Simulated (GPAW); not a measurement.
# Electron transmission: Na chain with one Pt atom in line

The transmission of a Na chain with one Pt atom in line, at zero bias (PBE in GPAW, DZP basis). The grey steps count the channels that the perfect lead has open at each energy, the most that could pass. Where they leave the plot they lie above its upper end. Spin–orbit coupling is left out. Both spins are treated alike.

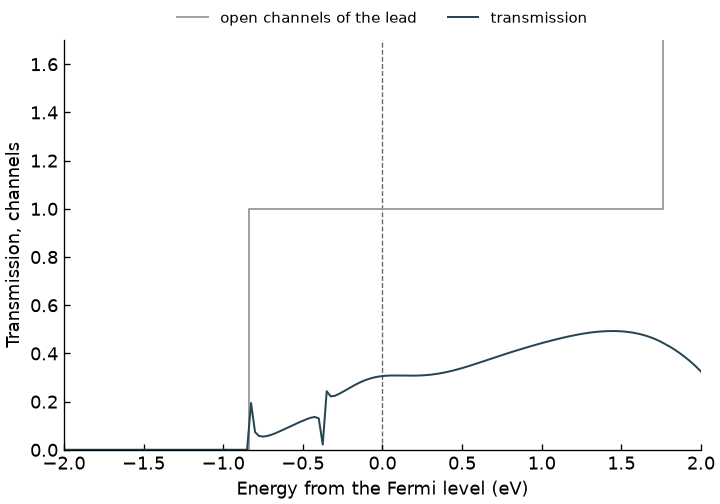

At the Fermi level the lead offers one channel for each spin, of which 0.306 gets through. That makes a conductance of 0.306 G₀ (G₀ = 2e²/h). The leads are straight, evenly spaced chains, which a free chain of such atoms needn't be.

Unless a measurement is named, the values are calculated.

Cost of the run (GPAW, transmission, PBE, LCAO, Na14Pt, 15 atoms, k-mesh 1×1×2, basis dzp, transverse mesh 1×1): 2 min of wall time on 1 thread of Arm Neoverse V1, shared host.
